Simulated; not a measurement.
**C2H7Sb: atomisation energy in Python**

Aim: an atomisation energy, for C2H7Sb, run from a script. SMILES: [CH3][SbH][CH3].

Program: an electronic-structure code through its Python package. Level of theory: CCSD(T)/x2c-TZVPPall. These are calculated values, not measurements.

### 1 The system

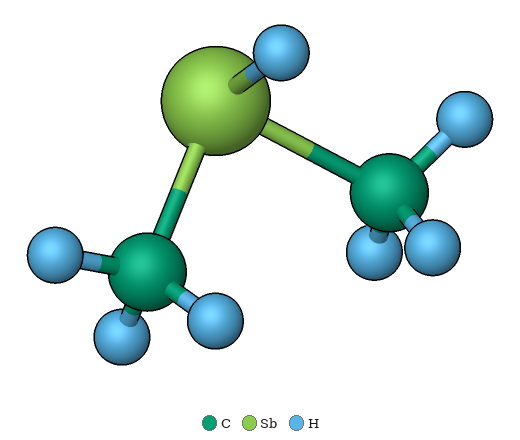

The structure that the script starts from, seen from a chosen angle (carbon teal, antimony green, hydrogen blue).

The script reads c2h7sb.xyz:

```xyz
10

C    -0.81820    1.02480   -0.75190
Sb    0.59670   -0.48220   -1.12440
C     0.39260   -1.21450    0.88950
H    -1.79920    0.62230   -0.68080
H    -0.85670    1.78080   -1.62670
H    -0.62200    1.62100    0.17530
H     1.95780    0.59080   -0.68650
H    -0.51360   -1.70870    1.02080
H     1.24960   -1.91790    1.14810
H     0.49610   -0.36750    1.63960
```

### 2 The code

Contents of c2h7sb.py:

```python
"""Energy to split C2H7Sb into its atoms."""

from collections import Counter

import dft


def single_point(molecule, charge=0, unpaired=0):
    calc = (
        molecule.calculation()
        .basis(gaussian="x2c-TZVPPall")
        .correlation("ccsd_t")
    )
    if charge:
        calc = calc.charge(charge)
    if unpaired:
        calc = calc.spin("collinear", total=unpaired)
    report = calc.run(threads=1).report
    if report["published_state_doubts"]:
        print("  doubts:", report["published_state_doubts"])
    return report["free_energy_ev"]

c2h7sb = dft.Crystal.molecule_from_extxyz("c2h7sb.xyz")

# unpaired electrons of the ground-state atoms
unpaired = {"C": 2, "Sb": 3, "H": 1}
counts = Counter(site.symbol for site in c2h7sb.cartesian_sites)
atom_energy = {s: single_point(dft.Crystal.molecule().atom(s, (0, 0, 0)), 0, unpaired[s]) for s in counts}
whole = single_point(c2h7sb, 0, 0)
for s, e in atom_energy.items():
    print(f"{s:2s} x{counts[s]}  {e:14.5f} eV")
print(f"C2H7Sb: {whole:.5f} eV")
split = sum(counts[s] * e for s, e in atom_energy.items()) - whole
print(f"atomisation energy (no zero-point term): {96.485332 * split:.1f} kJ/mol, {split / sum(counts.values()):.3f} eV an atom")
```

### 3 What the engine is handed

The engine receives this input (first run):

```yaml
crystal:
  periodic: [false, false, false]
  atoms:
    - { symbol: C, position_ang: [0.0, 0.0, 0.0] }
basis:
  gaussian:
    orbitals: x2c-TZVPPall
magnetization:
  spin_polarized: true
  initial_magnetization: 2.0
correlation:
  method: ccsd_t
```

### 4 Launch

The run is started by

```
$ python c2h7sb.py
```

The program printed:

```text
C  x2     -1028.48148 eV
Sb x1   -176286.64538 eV
H  x7       -13.60070 eV
C2H7Sb: -178472.20800 eV
atomisation energy (no zero-point term): 3222.1 kJ/mol, 3.339 eV an atom
```

Wall time 86 s (1 thread of AMD EPYC 9R45 (Zen 5), shared host); peak memory 3.2 GiB.

### 5 What changed from run to run

The engine's inputs for the other runs:

Run 2, against run 1:

```diff
@@ -4 +4 @@
-    - { symbol: C, position_ang: [0.0, 0.0, 0.0] }
+    - { symbol: Sb, position_ang: [0.0, 0.0, 0.0] }
@@ -10 +10 @@
-  initial_magnetization: 2.0
+  initial_magnetization: 3.0
```

Run 3, against run 1:

```diff
@@ -4 +4 @@
-    - { symbol: C, position_ang: [0.0, 0.0, 0.0] }
+    - { symbol: H, position_ang: [0.0, 0.0, 0.0] }
@@ -10 +10 @@
-  initial_magnetization: 2.0
+  initial_magnetization: 1.0
```

Run 4, against run 1:

```diff
@@ -4 +4,10 @@
-    - { symbol: C, position_ang: [0.0, 0.0, 0.0] }
+    - { symbol: C, position_ang: [-0.8182, 1.0248, -0.7519] }
+    - { symbol: Sb, position_ang: [0.5967, -0.4822, -1.1244] }
+    - { symbol: C, position_ang: [0.3926, -1.2145, 0.8895] }
+    - { symbol: H, position_ang: [-1.7992, 0.6223, -0.6808] }
+    - { symbol: H, position_ang: [-0.8567, 1.7808, -1.6267] }
+    - { symbol: H, position_ang: [-0.622, 1.621, 0.1753] }
+    - { symbol: H, position_ang: [1.9578, 0.5908, -0.6865] }
+    - { symbol: H, position_ang: [-0.5136, -1.7087, 1.0208] }
+    - { symbol: H, position_ang: [1.2496, -1.9179, 1.1481] }
+    - { symbol: H, position_ang: [0.4961, -0.3675, 1.6396] }
@@ -8,3 +16,0 @@
-magnetization:
-  spin_polarized: true
-  initial_magnetization: 2.0
```

### 6 Run by run

The 4 runs, in the order started:

| run | system | unpaired or total moment | energy (eV) | <S²> | iterations in all | CPU time (s) |
| --- | --- | --- | --- | --- | --- | --- |
| 1 | C | 2 | -1028.4815 | 2.01 | 70 | 0.15 |
| 2 | Sb | 3 | -176286.6454 | 3.75 | 14 | 0.86 |
| 3 | H | 1 | -13.6007 | 0.75 | 14 | 0.05 |
| 4 | C2H7Sb | not set | -178472.2080 | 0.00 | 22 | 85 |

Totals carry meaning only in balanced differences at one level of theory.

### 7 Summary of results

```
                         quantity          value
atomisation energy, no zero point  3222.1 kJ/mol
                    runs compared              4
```

In words: Zero-point motion and spin-orbit terms of the atoms are left out, and both would lower it. 3222.1 kJ/mol from the electronic energies, without the zero-point term. Notes:
- The geometry is a force-field or estimated start, not a minimum of this method, and the basis set is short of its limit. All parts are taken at fixed geometry, without zero-point energy.
- The spin-orbit lowering of heavy atoms is left out.
